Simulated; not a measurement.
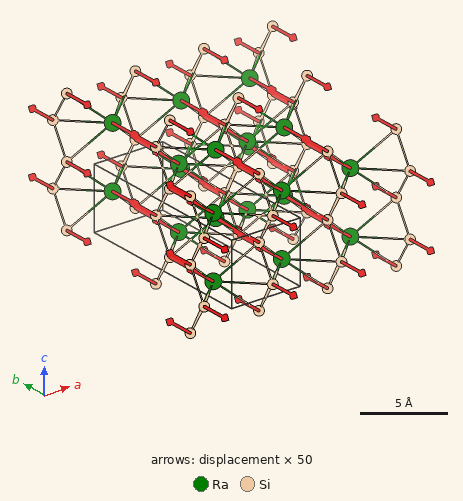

A relaxation of a crystal of RaSi (built on the CrB type) (coarse preliminary run). The starting structure is drawn; red arrows show the displacements (the part carried along by the change of the cell is left out), magnified 50 times.

The picture is a ball-and-stick view of the conventional cell (2 times the calculation's cell), repeated 2 × 1 × 2 with one cell outlined, seen from a free direction. Lengths and directions refer to the drawn axes.

Case: volume 35.326 Å^3/atom.

Theory: DFT PBE, scalar-relativistic, plane waves, PAW.

The input:
```yaml
crystal:
  lattice:
    - [2.4917208066, -6.5057555197, 0.0]
    - [2.4917208066, 6.5057555197, 0.0]
    - [0.0, 0.0, 4.3584410082]
  atoms:
    - { symbol: Ra, position: [0.8659094592, 0.1340905408, 0.25] }
    - { symbol: Ra, position: [0.1340905408, 0.8659094592, 0.75] }
    - { symbol: Si, position: [0.5505401778, 0.4494598222, 0.25] }
    - { symbol: Si, position: [0.4494598222, 0.5505401778, 0.75] }
basis:
  ecutwfc: 600
  ecutrho_ratio: 5
kpoints:
  mp_grid: { grid: [4, 4, 4] }
hamiltonian:
  xc: pbe
scf:
  occupations: { method: gaussian, width: 0.05 }
output:
  forces: true
  stress: true
  eigenvalues: true
relax:
  f_tol: 0.04
  max_steps: 40
  cell: { stress_tol: 0.4, fix: [volume] }
```

> Describe the change and its energy.

After 4 accepted moves (5 points after the start) the energy has fallen by 5.9 meV per atom. Largest force component: 0.17 eV/Å at the start, 0.012 eV/Å at the end. Pressure: 0.28 GPa at the start and −0.55 GPa at the end. The SCF was repeated once at an unchanged geometry on a basis and grid sized afresh for the cell, which shifted the energy by less than 0.05 meV per atom at most. The largest moves relative to the cell, 0.048 Å, are those of Ra1, Ra2, Si3 and Si4. Ra2 goes along −b. Largest moves by element: Ra 0.048 Å, Si 0.048 Å. The drawn cell changes at constant volume: a 4.983 → 5.157 Å (+3.5 %), b 13.012 → 12.659 Å (−2.7 %), c 4.358 → 4.329 Å (−0.7 %). Near-neighbour distances that change, for instance: Ra1–Si3 4.103 → 3.897 Å, Ra1–Si3 (another image) 3.461 → 3.545 Å, Ra1–Si4 3.484 → 3.529 Å, Si3–Si4 2.545 → 2.564 Å. The space group stays Cmcm (No. 63).

Time and hardware: the PBE fixed-volume relaxation behind this (4 atoms in its input) took 81 s of wall time on 4 threads (processor not recorded). The program was a development build.
